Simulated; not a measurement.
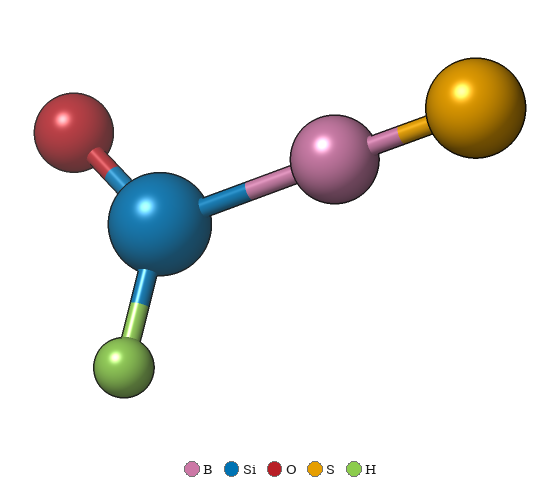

(Drawn from a calculation with the program.)

The picture shows a molecular structure as a ball-and-stick model.

Question: Give the formula.

Answer: BHOSSi, 5 atoms: 1 boron, 1 hydrogen, 1 oxygen, 1 sulfur and 1 silicon.

Question: Which point group does it belong to?

Answer: Cs.

Question: How many bonds of each kind are drawn?

Answer: 1 B–Si, 1 O–Si, 1 B–S, 1 Si–H. Sticks follow a distance rule.

Question: How many sets of symmetry-equivalent atoms are there?

Answer: 5: 1 B, 1 Si, 1 O, 1 S, 1 H.

Cost: the PBE0-D4/def2-TZVP run behind this (5 atoms in its input) took 30 s (wall time) on 2 threads of Intel Xeon at 2.7 GHz. The host was shared, so the time is rough. The program was a development build.
